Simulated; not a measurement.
Consider NaTi₂N₃.

```cif
data_structure
_symmetry_space_group_name_H-M 'P 1'
_symmetry_Int_Tables_number 1
_cell_length_a 3.0087
_cell_length_b 3.0087
_cell_length_c 7.9975
_cell_angle_alpha 90.002
_cell_angle_beta 89.998
_cell_angle_gamma 120.000
_cell_volume 62.70
loop_
_atom_site_label
_atom_site_type_symbol
_atom_site_fract_x
_atom_site_fract_y
_atom_site_fract_z
_atom_site_occupancy
Na1 Na 0.00000 0.00000 0.00000 1
Ti1 Ti 0.33341 0.66666 0.66384 1
Ti2 Ti 0.66673 0.33337 0.33616 1
N1 N 0.33334 0.66667 0.21879 1
N2 N 0.66665 0.33332 0.78121 1
N3 N 0.99994 0.99998 0.50000 1
```

Space group P-3m1 (the run itself found P1); a cell that goes back to a database of computed crystals (as listed there, or changed since), not necessarily the ambient phase; started from the CaSm2S3-164 prototype, which need not be the ambient phase; changed on purpose from its base cell (shaken); computed without spin polarisation.

All numbers below come from DFT, PBEsol, plane waves, PAW.

> What can the converged valence pseudo-density and electron localisation function tell about the bonding?

Ti–N (1.97 Å): the density is about 0.75 e/Å³ at the midpoint; the ELF peaks at about 0.80 in the valence shell of N, 0.6 Å from its nucleus, and is about 0.30 at the midpoint (no localised pair shows between them).
Na–N (2.47 Å): the density is about 0.16 e/Å³ at the midpoint; the ELF peaks at about 0.85 in the valence shell of N, 0.7 Å from its nucleus, and is about 0.20 at the midpoint: a largely ionic contact.
Ti–N (2.18 Å): ρ is about 0.47 e/Å³ halfway; the ELF peaks at about 0.80 in the valence shell of N, 0.7 Å from its nucleus, and is about 0.20 at the midpoint (no localised pair shows between them).

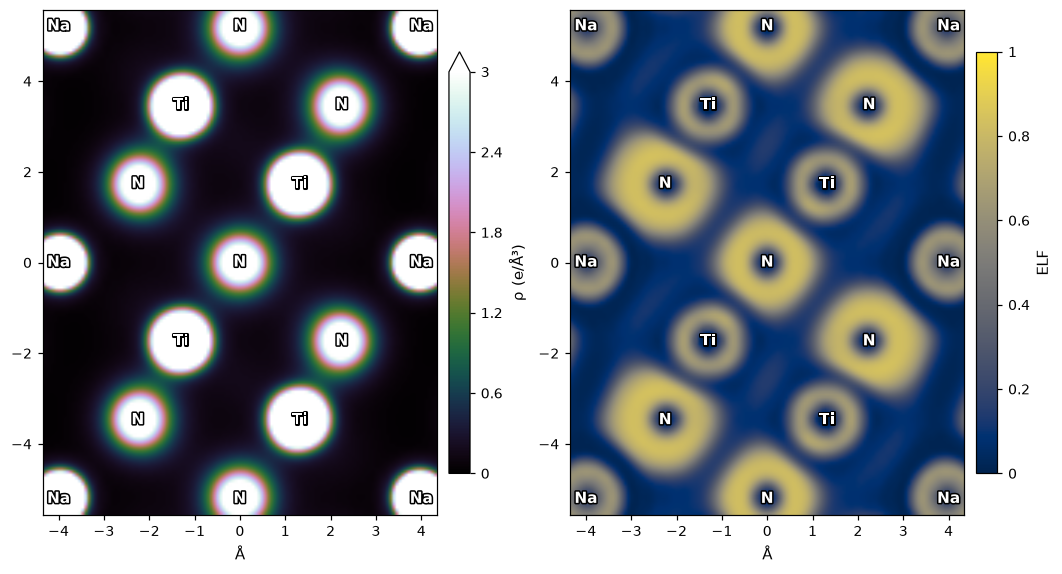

Computed valence pseudo-density and electron localisation function on the (110) plane of the conventional cell, in this order. 

In a PAW calculation such maps are meaningful between the atoms, not at the nuclei.

Run time: the PBEsol relaxation behind this (6 atoms in its input) took 43 s on 2 threads of AMD EPYC 7R43 (Zen 3), with a peak memory of 0.43 GiB. Command: `dft run input.yaml --threads 2 --pin off --max-ram 2211MiB --backend cpu --events-out ev --progress --plain --runs-dir out`. The host was shared, so the time is rough. The program was a development build.
